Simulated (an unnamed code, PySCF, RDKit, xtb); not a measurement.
# CH6AlGaGe: a search for the lowest isomer, part 2 of 3

Task: start from the formula CH6AlGaGe, draw up candidate structures, narrow them down in stages, and characterise the one that lies lowest at 298.15 K.

xtb, the unnamed code and PySCF; isolated molecules.

## (9) c425b is a saddle point: moving off it

The lowest mode of c425b is imaginary, 23i cm⁻¹. The structure is pushed 0.25 Å along it and relaxed again.

Input file input.yaml:

```yaml
crystal:
  periodic: [false, false, false]
  atoms:
    - {symbol: C, position_ang: [0.376769, -0.933937, -2.348510]}
    - {symbol: Al, position_ang: [0.925239, -1.618904, -0.635042]}
    - {symbol: Ga, position_ang: [-0.534992, 0.926131, -2.529623]}
    - {symbol: Ge, position_ang: [-0.663013, -2.906366, 0.788751]}
    - {symbol: H, position_ang: [-1.429679, -4.044952, 0.024327]}
    - {symbol: H, position_ang: [-1.803761, -1.964521, 1.373288]}
    - {symbol: H, position_ang: [-0.009799, -3.596439, 2.050262]}
    - {symbol: H, position_ang: [-0.374217, -1.584973, -2.830022]}
    - {symbol: H, position_ang: [1.245951, -0.822076, -3.009626]}
    - {symbol: H, position_ang: [2.365090, -1.228039, -0.050055]}
basis:
  gaussian:
    orbitals: 6-31G_st_-spherical.json
hamiltonian:
  xc: {name: B3LYP}
scf:
  lower_state_search: "off"
relax:
  f_tol: 0.003
```

The basis set 6-31G* is read from a file made from the Basis Set Exchange's data (not shown).

On the command line:

```sh
$ dft run input.yaml --threads 2 --pin off --max-ram 4350MiB --events-out events.jsonl --progress --plain --runs-dir runs
```

What it wrote, cut to the lines that bear on the results:

```text
Warning: RAYON_NUM_THREADS=2 ignored (pool sized by the plan → 2); use --threads N
[...]
Functional definition: B3LYP
  name "B3LYP"
[...]
1217 factors; integrals over basis functions are off by at most 4.7e-4 eV
[...]
mean field -116615.12762872 eV, -4285.5268957830 hartree, gradient 7.2e-6 eV, S^2 0.000000; 0 other end points of the search recorded, 0 dependent functions left out
[...]
Atom 6 at    -0.025157    -3.590317     2.036565 Å, force    -0.000238    -0.000627    -0.000997 eV/Å
Atom 7 at    -0.365945    -1.586231    -2.838864 Å, force    -0.000004    -0.001451     0.000772 eV/Å
Atom 8 at     1.243822    -0.816926    -3.021089 Å, force     0.000262    -0.001089     0.002037 eV/Å
Atom 9 at     2.360603    -1.230010    -0.046194 Å, force    -0.000288    -0.000354    -0.000044 eV/Å
Dipole moment:     0.058074     0.166502    -0.386077 e Å
Checks for a lower state left out: stability, starts, cluster_reference, orbital_swaps, neighbouring_geometries, increment
```

It took 16 s on 2 threads of Arm Neoverse V2, shared host; peak memory 0.26 GiB.

The energy changes by -0.01 kcal/mol.

## (10) Thermal terms of the finalists

At 298.15 K and 1 atm, ideal gas, rigid rotor and harmonic oscillator:

```
label                  SMILES     spin  point group  lowest mode (cm⁻¹)  zero-point (kcal/mol)  G − E (kcal/mol)
c826a  [CH3][AlH][GeH2][Ga] ‡  singlet           C1                  27                   35.8              12.0
c796b  [Ga][CH2][AlH][GeH3] ‡  singlet           C1                  21                   33.9              10.4
c425b  [Ga][CH2][AlH][GeH3] ‡  singlet           C1                 20i                   33.9              11.7
```

Chiral structures get −RT ln 2 for their mirror image.

‡ marks the bonded skeleton alone, with all bonds drawn single: no Lewis structure was assigned that passes a check against the bond lengths.

c425b keeps an imaginary mode, a small one that points to a nearly free motion; the harmonic terms are rough for it.

## (11) Last filter: a higher level

Single points at CCSD(T)/def2-SVP + MP2/def2-TZVPP - MP2/def2-SVP on the refined geometries decide the order.

c826a, CCSD(T)/def2-SVP:

Input file input.yaml:

```yaml
crystal:
  periodic: [false, false, false]
  atoms:
    - symbol: C
      position_ang: [-0.224555, -1.530024, 2.862074]
    - symbol: Al
      position_ang: [1.035237, -0.879815, 1.488587]
    - symbol: Ga
      position_ang: [-0.181879, -0.866899, -2.937203]
    - symbol: Ge
      position_ang: [0.316701, 0.234251, -0.602284]
    - symbol: H
      position_ang: [-0.195053, -2.627717, 2.920110]
    - symbol: H
      position_ang: [0.066409, -1.162659, 3.856063]
    - symbol: H
      position_ang: [2.586745, -1.226777, 1.674858]
    - symbol: H
      position_ang: [-0.961259, 1.097655, -0.311646]
    - symbol: H
      position_ang: [1.385665, 1.324943, -0.965871]
    - symbol: H
      position_ang: [-1.263889, -1.232436, 2.687020]
basis:
  gaussian:
    orbitals: def2-SVP
correlation:
  method: ccsd_t
  frozen_orbitals: {H: 0, Ga: 9, Ge: 9, C: 1, Al: 5}
```

On the command line:

```sh
$ dft run input.yaml --threads 2 --pin off --max-ram 4350MiB --events-out events.jsonl --progress --plain --runs-dir runs
```

What it wrote, cut to the lines that bear on the results:

```text
Warning: RAYON_NUM_THREADS=2 ignored (pool sized by the plan → 2); use --threads N
Functional definition: HF
  name "HF"
[...]
1248 factors; integrals over basis functions are off by at most 1.2e-3 eV
[...]
mean field -116499.34396271 eV, -4281.2719245382 hartree, gradient 4.5e-6 eV, S^2 0.000000; 0 other end points of the search recorded, 0 dependent functions left out
24 core orbitals not correlated: weight in the atoms' cores, before any rotation towards them, 1.000 or more for the frozen orbitals, at most 0.000 for the correlated occupied ones
reference -116499.34396271 eV, -4281.2719245382 hartree; 20, 20 occupied and 82, 82 virtual orbitals, 1248 factors
second order -17.20119630 eV of doubles, -0.00000000 eV of singles
cycle   1  -17.37931485 eV  change   -1.8e-1 eV  update   1.2e-1
[...]
cycle  10  -18.18233542 eV  change    3.1e-5 eV  update   4.2e-5
perturbative correction -0.58746789 eV, -0.0215890469 hartree
Total energy: -116518.11376603 eV, -4281.9617020875 hartree
```

Wall time 18 s (2 threads of Arm Neoverse V2, shared host); peak memory 0.65 GiB.

## (12) c826a at MP2/def2-TZVPP

Input file input.yaml:

```yaml
crystal:
  periodic: [false, false, false]
  atoms:
    - {symbol: C, position_ang: [-0.224555, -1.530024, 2.862074]}
    - {symbol: Al, position_ang: [1.035237, -0.879815, 1.488587]}
    - {symbol: Ga, position_ang: [-0.181879, -0.866899, -2.937203]}
    - {symbol: Ge, position_ang: [0.316701, 0.234251, -0.602284]}
    - {symbol: H, position_ang: [-0.195053, -2.627717, 2.920110]}
    - {symbol: H, position_ang: [0.066409, -1.162659, 3.856063]}
    - {symbol: H, position_ang: [2.586745, -1.226777, 1.674858]}
    - {symbol: H, position_ang: [-0.961259, 1.097655, -0.311646]}
    - {symbol: H, position_ang: [1.385665, 1.324943, -0.965871]}
    - {symbol: H, position_ang: [-1.263889, -1.232436, 2.687020]}
basis:
  gaussian:
    orbitals: def2-TZVPP
correlation:
  method: mp2
  frozen_orbitals: {H: 0, Ga: 9, Ge: 9, C: 1, Al: 5}
```

On the command line:

```sh
$ dft run input.yaml --threads 2 --pin off --max-ram 4350MiB --events-out events.jsonl --progress --plain --runs-dir runs
```

What it wrote, cut to the lines that bear on the results:

```text
Warning: RAYON_NUM_THREADS=2 ignored (pool sized by the plan → 2); use --threads N
[... 2 set-up lines as earlier in the session ...]
[...]
1534 factors; integrals over basis functions are off by at most 1.3e-3 eV
[...]
mean field -116516.79849529 eV, -4281.9133667793 hartree, gradient 1.7e-6 eV, S^2 0.000000; 1 other end points of the search recorded, 0 dependent functions left out
24 core orbitals not correlated: weight in the atoms' cores, before any rotation towards them, 1.000 or more for the frozen orbitals, at most 0.000 for the correlated occupied ones
reference -116516.79849529 eV, -4281.9133667793 hartree; 20, 20 occupied and 209, 209 virtual orbitals, 1534 factors
second order -19.49413665 eV of doubles, -0.00000000 eV of singles
Total energy: -116536.29263194 eV, -4282.6297630876 hartree
```

Wall time 12 s (2 threads of Arm Neoverse V2, shared host); peak memory 0.76 GiB.

## (13) c796b at CCSD(T)/def2-SVP

Input file input.yaml:

```yaml
crystal:
  periodic: [false, false, false]
  atoms:
    - {symbol: C, position_ang: [-0.844842, -0.125641, -0.351880]}
    - {symbol: Al, position_ang: [0.370241, -1.377726, 0.484025]}
    - {symbol: Ga, position_ang: [-2.872671, -0.152794, 0.048115]}
    - {symbol: Ge, position_ang: [1.455526, -0.884325, 2.677940]}
    - {symbol: H, position_ang: [3.008026, -0.913574, 2.603662]}
    - {symbol: H, position_ang: [1.085638, -1.913403, 3.784299]}
    - {symbol: H, position_ang: [1.095803, 0.507365, 3.270353]}
    - {symbol: H, position_ang: [-0.584295, 0.917943, -0.110175]}
    - {symbol: H, position_ang: [-0.833906, -0.250906, -1.448220]}
    - {symbol: H, position_ang: [0.593588, -2.819444, -0.165713]}
basis:
  gaussian: {orbitals: def2-SVP}
correlation: {method: ccsd_t, frozen_orbitals: {H: 0, Ga: 9, Ge: 9, C: 1, Al: 5}}
```

On the command line:

```sh
$ dft run input.yaml --threads 2 --pin off --max-ram 4350MiB --events-out events.jsonl --progress --plain --runs-dir runs
```

What it wrote, cut to the lines that bear on the results:

```text
Warning: RAYON_NUM_THREADS=2 ignored (pool sized by the plan → 2); use --threads N
[... 2 set-up lines as earlier in the session ...]
[...]
1251 factors; integrals over basis functions are off by at most 1.4e-3 eV
[...]
mean field -116499.05404011 eV, -4281.2612700790 hartree, gradient 4.8e-6 eV, S^2 0.000000; 1 other end points of the search recorded, 0 dependent functions left out
24 core orbitals not correlated: weight in the atoms' cores, before any rotation towards them, 1.000 or more for the frozen orbitals, at most 0.000 for the correlated occupied ones
reference -116499.05404011 eV, -4281.2612700790 hartree; 20, 20 occupied and 82, 82 virtual orbitals, 1251 factors
second order -17.27096102 eV of doubles, -0.00000000 eV of singles
cycle   1  -17.37725419 eV  change   -1.1e-1 eV  update   1.2e-1
[...]
cycle  10  -18.19588125 eV  change    2.7e-5 eV  update   2.7e-5
perturbative correction -0.60059716 eV, -0.0220715387 hartree
Total energy: -116517.85051852 eV, -4281.9520279199 hartree
```

Wall time 18 s (2 threads of Arm Neoverse V2, shared host); peak memory 0.65 GiB.

## (14) Putting it together

Energies in kcal/mol from c826a; G adds the thermal terms to the CCSD(T)/def2-SVP + MP2/def2-TZVPP - MP2/def2-SVP energy.

```
label                  SMILES     spin  B3LYP/6-31G*  HF/def2-SVP  MP2/def2-SVP  CCSD(T)/def2-SVP + MP2/def2-TZVPP - MP2/def2-SVP    G  share at equilibrium     T1
c826a  [CH3][AlH][GeH2][Ga] ‡  singlet           0.0          0.0           0.0                                               0.0  0.0                99.9 %  0.013
c796b  [Ga][CH2][AlH][GeH3] ‡  singlet          10.1          6.7           5.1                                               5.9  4.3                 0.1 %  0.012
c425b  [Ga][CH2][AlH][GeH3] ‡  singlet          10.2          6.8           5.1                                               6.0  5.7               < 0.1 %  0.012
```

‡ marks the bonded skeleton alone, with all bonds drawn single: no Lewis structure was assigned that passes a check against the bond lengths.

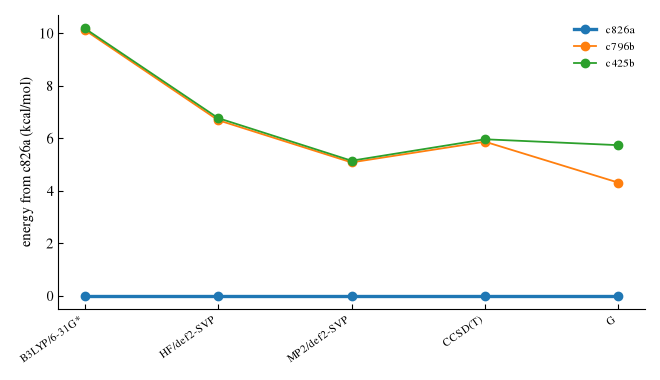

The finalists at each level, measured from c826a.

Lowest found: c826a, `[CH3][AlH][GeH2][Ga]` ‡, a singlet of point group C1. Bond lengths: C1–Al2 1.974 Å, Al2–Ge4 2.476 Å, Ga3–Ge4 2.629 Å, C1–H5 1.100 Å, C1–H6 1.099 Å, Al2–H7 1.601 Å, Ge4–H8 1.569 Å, Ge4–H9 1.570 Å, C1–H10 1.095 Å. Some angles: C1–Al2–Ge4 123.4°, Al2–Ge4–Ga3 128.1°, C1–Al2–H7 117.8°, Ge4–Al2–H7 118.5°, Al2–C1–H5 110.4°, Al2–C1–H6 110.5°, Al2–C1–H10 113.9°, Al2–Ge4–H8 109.1°, Al2–Ge4–H9 108.1°, Ga3–Ge4–H8 103.9°.

```xyz
10

C    -0.2246   -1.5300    2.8621
Al    1.0352   -0.8798    1.4886
Ga   -0.1819   -0.8669   -2.9372
Ge    0.3167    0.2343   -0.6023
H    -0.1951   -2.6277    2.9201
H     0.0664   -1.1627    3.8561
H     2.5867   -1.2268    1.6749
H    -0.9613    1.0977   -0.3116
H     1.3857    1.3249   -0.9659
H    -1.2639   -1.2324    2.6870
```

‡ marks the bonded skeleton alone, with all bonds drawn single: no Lewis structure was assigned that passes a check against the bond lengths.

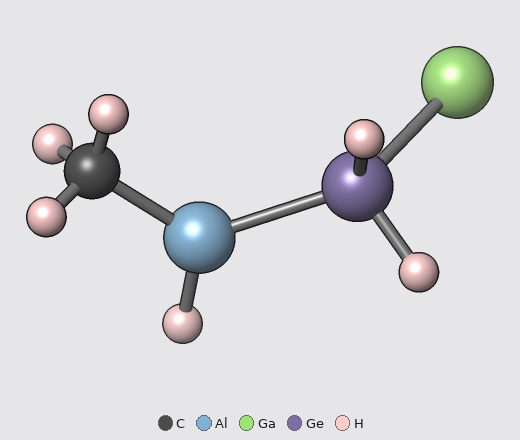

The lowest structure found, seen from a chosen angle (carbon dark grey, aluminium light blue, gallium green, germanium purple, hydrogen pink).

## (15) Density, orbitals and dipole (PBE0/def2-TZVPD)

Input file input.yaml:

```yaml
crystal:
  periodic: [false, false, false]
  atoms:
    - {symbol: C, position_ang: [-0.224555, -1.530024, 2.862074]}
    - {symbol: Al, position_ang: [1.035237, -0.879815, 1.488587]}
    - {symbol: Ga, position_ang: [-0.181879, -0.866899, -2.937203]}
    - {symbol: Ge, position_ang: [0.316701, 0.234251, -0.602284]}
    - {symbol: H, position_ang: [-0.195053, -2.627717, 2.920110]}
    - {symbol: H, position_ang: [0.066409, -1.162659, 3.856063]}
    - {symbol: H, position_ang: [2.586745, -1.226777, 1.674858]}
    - {symbol: H, position_ang: [-0.961259, 1.097655, -0.311646]}
    - {symbol: H, position_ang: [1.385665, 1.324943, -0.965871]}
    - {symbol: H, position_ang: [-1.263889, -1.232436, 2.687020]}
basis:
  gaussian:
    orbitals: def2-TZVPD
hamiltonian:
  xc: pbe0
output: {forces: true, orbitals: {seedname: orbitals}}
```

On the command line:

```sh
$ dft run input.yaml --threads 2 --pin off --max-ram 4350MiB --events-out events.jsonl --progress --plain --runs-dir runs
```

What it wrote, cut to the lines that bear on the results:

```text
Warning: RAYON_NUM_THREADS=2 ignored (pool sized by the plan → 2); use --threads N
Functional definition: PBE0
  name "PBE0"
[...]
1624 factors; their error is unknown
[...]
mean field -116609.96901520 eV, -4285.3373202327 hartree, gradient 1.5e-5 eV, S^2 0.000000; 0 other end points of the search recorded, 0 dependent functions left out
[...]
reference -116609.96906379 eV, -4285.3373220184 hartree; 44, 44 occupied and 198, 198 virtual orbitals, 1624 factors
[...]
Atom 5 at     0.066409    -1.162659     3.856063 Å, force    -0.009116    -0.029648    -0.109048 eV/Å
Atom 6 at     2.586745    -1.226777     1.674858 Å, force    -0.050387     0.018665    -0.007945 eV/Å
Atom 7 at    -0.961259     1.097655    -0.311646 Å, force     0.109616    -0.112320    -0.028750 eV/Å
Atom 8 at     1.385665     1.324943    -0.965871 Å, force    -0.087776    -0.133538     0.033784 eV/Å
Atom 9 at    -1.263889    -1.232436     2.687020 Å, force     0.104766    -0.016229    -0.004763 eV/Å
Dipole moment:    -0.169946    -0.215451    -0.251122 e Å
```

It took 13 s on 2 threads of Arm Neoverse V2, shared host; peak memory 0.93 GiB.

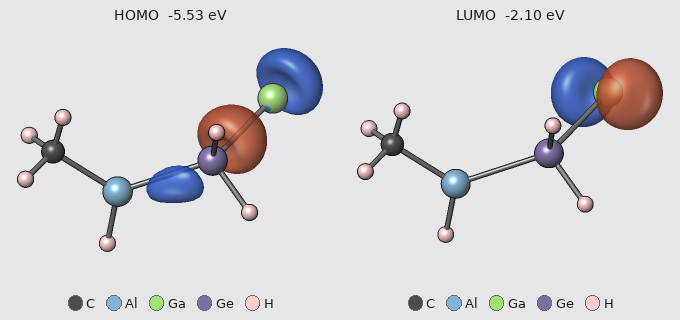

Frontier orbitals of this run, surfaces at ±0.2 Å^-3/2.

## (16) Frequencies after a tight-binding relaxation (GFN2-xTB)

Input file start.xyz:

```xyz
10
c826a
C     -0.224555    -1.530024     2.862074
Al     1.035237    -0.879815     1.488587
Ga    -0.181879    -0.866899    -2.937203
Ge     0.316701     0.234251    -0.602284
H     -0.195053    -2.627717     2.920110
H      0.066409    -1.162659     3.856063
H      2.586745    -1.226777     1.674858
H     -0.961259     1.097655    -0.311646
H      1.385665     1.324943    -0.965871
H     -1.263889    -1.232436     2.687020
```

On the command line:

```sh
$ xtb start.xyz --gfn 2 --ohess tight
```

What it wrote, cut to the lines that bear on the results:

```text
[...]
         ::                     SUMMARY                     ::
         :::::::::::::::::::::::::::::::::::::::::::::::::::::
         :: total energy              -9.369700710416 Eh    ::
         :: gradient norm              0.000111601071 Eh/a0 ::
         :: HOMO-LUMO gap              2.571874223498 eV    ::
         ::.................................................::
         :: SCC energy                -9.439434048368 Eh    ::
         :: -> isotropic ES            0.031253114992 Eh    ::
         :: -> anisotropic ES          0.004945802477 Eh    ::
         :: -> anisotropic XC         -0.001819733253 Eh    ::
         :: -> dispersion             -0.008580423231 Eh    ::
         :: repulsion energy           0.069733337952 Eh    ::
         :: add. restraining           0.000000000000 Eh    ::
         :: total charge               0.000000000000 e     ::
         :::::::::::::::::::::::::::::::::::::::::::::::::::::
[...]
          | TOTAL ENERGY               -9.369700710408 Eh   |
          | TOTAL ENTHALPY             -9.309284325776 Eh   |
          | TOTAL FREE ENERGY          -9.355855736379 Eh   |
          | GRADIENT NORM               0.000111492273 Eh/α |
[...]
```

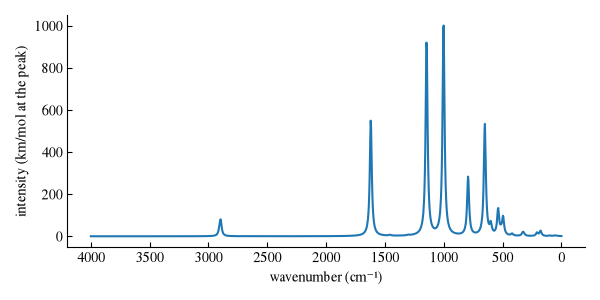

Harmonic infrared spectrum, unscaled, lines broadened by 10 cm⁻¹.

## (17) Electronic excitations (TD-CAM-B3LYP/def2-SVPD)

An in-house driver calls PySCF's response routines at TD-CAM-B3LYP/def2-SVPD; it has no typed input.

What it wrote:

```text
coarse grid: 41200 points
cycle   1  E = -4285.5335182810  dE = -1.282e+00  |g| = 5.554e-01  |ddm| = 3.285e+00
cycle   2  E = -4285.5478543010  dE = -1.434e-02  |g| = 5.541e-01  |ddm| = 1.139e+00
cycle   3  E = -4285.5932281511  dE = -4.537e-02  |g| = 3.844e-02  |ddm| = 5.009e-01
cycle   4  E = -4285.5936540495  dE = -4.259e-04  |g| = 1.391e-02  |ddm| = 9.324e-02
cycle   5  E = -4285.5937251540  dE = -7.110e-05  |g| = 4.643e-03  |ddm| = 4.174e-02
cycle   6  E = -4285.5937336306  dE = -8.477e-06  |g| = 1.516e-03  |ddm| = 1.310e-02
final grid: 81664 points
cycle   7  E = -4285.5937158982  dE = -1.102e-06  |g| = 1.502e-03  |ddm| = 5.786e-03
cycle   8  E = -4285.5937160572  dE = -1.590e-07  |g| = 1.667e-03  |ddm| = 3.691e-03
cycle   9  E = -4285.5937165469  dE = -4.896e-07  |g| = 1.164e-04  |ddm| = 1.606e-03
cycle  10  E = -4285.5937165648  dE = -1.798e-08  |g| = 6.422e-05  |ddm| = 4.290e-04
cycle  11  E = -4285.5937165705  dE = -5.628e-09  |g| = 2.374e-05  |ddm| = 3.260e-04
cycle  12  E = -4285.5937165707  dE = -2.201e-10  |g| = 3.589e-06  |ddm| = 4.260e-05
converged SCF energy = -4285.5937165707

Static polarisability (au): isotropic 135.069, principal 101.199 105.811 198.197

Singlet excitations
state   eV       nm        f      main configurations
  1   2.2304    555.9   0.00725   H->L+1 0.73, H->L 0.25
  2   2.2419    553.0   0.00664   H->L 0.70, H->L+1 0.26
  3   3.6653    338.3   0.16808   H->L+2 0.87
  4   4.5445    272.8   0.00436   H-1->L 0.71, H-1->L+2 0.22
  5   4.7381    261.7   0.00409   H-1->L+1 0.93
  6   4.8255    256.9   0.13673   H->L+3 0.70, H-1->L+2 0.16
  7   5.1582    240.4   0.04549   H->L+5 0.46, H->L+6 0.24, H-1->L+2 0.11
  8   5.2514    236.1   0.59178   H->L+4 0.49, H-2->L+2 0.14, H-1->L+2 0.09

Triplet excitations (Tamm-Dancoff, eV): 1.6021 1.6192 2.9778
```

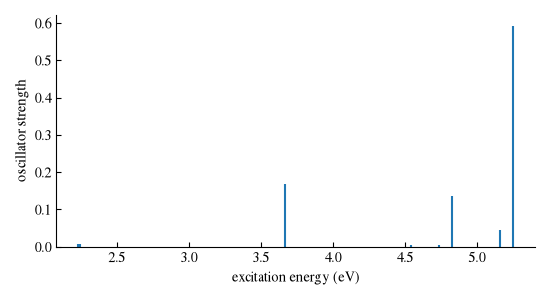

Vertical excitations as sticks.

The roots found:

```
excited state  energy (eV)  strength
            1        2.230    0.0073
            2        2.242    0.0066
            3        3.665    0.1681
            4        4.545    0.0044
            5        4.738    0.0041
            6        4.825    0.1367
            7        5.158    0.0455
            8        5.251    0.5918
```

## (18) NMR shieldings (GIAO PBE0/pcSseg-1)

An in-house driver calls PySCF's response routines at GIAO PBE0/pcSseg-1; it has no typed input.

What it wrote:

```text
coarse grid: 41200 points
cycle   1  E = -4284.7593615903  dE = -1.360e+00  |g| = 1.200e+00  |ddm| = 3.093e+00
cycle   2  E = -4284.7048985361  dE =  5.446e-02  |g| = 1.237e+00  |ddm| = 1.547e+00
cycle   3  E = -4284.8751965108  dE = -1.703e-01  |g| = 1.401e-01  |ddm| = 9.234e-01
cycle   4  E = -4284.8783629163  dE = -3.166e-03  |g| = 3.931e-02  |ddm| = 1.508e-01
cycle   5  E = -4284.8785920307  dE = -2.291e-04  |g| = 5.989e-03  |ddm| = 3.491e-02
cycle   6  E = -4284.8785995191  dE = -7.488e-06  |g| = 2.318e-03  |ddm| = 1.270e-02
final grid: 81664 points
cycle   7  E = -4284.8786000129  dE =  3.503e-07  |g| = 3.391e-03  |ddm| = 7.692e-03
cycle   8  E = -4284.8785987916  dE =  1.221e-06  |g| = 4.932e-03  |ddm| = 8.785e-03
cycle   9  E = -4284.8786020721  dE = -3.280e-06  |g| = 2.407e-04  |ddm| = 4.263e-03
cycle  10  E = -4284.8786020952  dE = -2.317e-08  |g| = 3.989e-05  |ddm| = 4.743e-04
cycle  11  E = -4284.8786020955  dE = -2.428e-10  |g| = 6.416e-06  |ddm| = 3.420e-05
converged SCF energy = -4284.8786020955

GIAO shielding tensors (ppm)
atom      isotropic    diamagn.    paramagn.     s11        s22        s33       span
  0 C      186.194     250.972     -64.778    169.968    190.827    197.787     27.818
  1 Al     234.741     795.836    -561.095    109.861    226.547    367.816    257.955
  2 Ga     409.007    2634.355   -2225.347   -728.243   -647.206   2602.471   3330.714
  3 Ge    1662.195    2761.006   -1098.811   1449.795   1715.117   1821.673    371.879
  4 H       31.514      28.129       3.384     27.931     28.214     38.396     10.465
  5 H       31.404      27.810       3.594     27.686     27.946     38.578     10.892
  6 H       25.226      28.126      -2.900     23.388     23.746     28.543      5.155
  7 H       28.072      30.441      -2.369     23.174     24.451     36.590     13.416
  8 H       28.072      29.995      -1.923     23.434     23.921     36.862     13.428
  9 H       31.012      30.886       0.126     26.793     29.708     36.535      9.743
```

Isotropic shieldings (absolute, not shifts):

```
atoms  shielding (ppm)
   C1            186.2
  Al2            234.7
  Ga3            409.0
  Ge4           1662.2
   H5            31.51
   H6            31.40
   H7            25.23
   H8            28.07
   H9            28.07
  H10            31.01
```

## (19) The cation at the same geometry (PBE0/def2-TZVPD)

Edit input.yaml of step 15 so:

```diff
@@ -16,4 +16,7 @@
     orbitals: def2-TZVPD
+magnetization:
+  spin_polarized: true
+  initial_magnetization: 1
+total_charge: 1
 hamiltonian:
   xc: pbe0
-output: {forces: true, orbitals: {seedname: orbitals}}
```

On the command line:

```sh
$ dft run input.yaml --threads 2 --pin off --max-ram 4350MiB --events-out events.jsonl --progress --plain --runs-dir runs
```

What it wrote, cut to the lines that bear on the results:

```text
Warning: RAYON_NUM_THREADS=2 ignored (pool sized by the plan → 2); use --threads N
[... 2 set-up lines as earlier in the session ...]
[...]
1624 factors; their error is unknown
[...]
mean field -116602.77326642 eV, -4285.0728813423 hartree, gradient 3.2e-5 eV, S^2 0.760309; 0 other end points of the search recorded, 0 dependent functions left out
reference -116602.77331088 eV, -4285.0728829763 hartree; 44, 43 occupied and 198, 199 virtual orbitals, 1624 factors
Total energy: -116602.77331088 eV, -4285.0728829763 hartree
```

It took 19 s on 2 threads of Arm Neoverse V2, shared host; peak memory 1.2 GiB.

Difference from the parent: 7.20 eV.

[end of part 2 of 3]
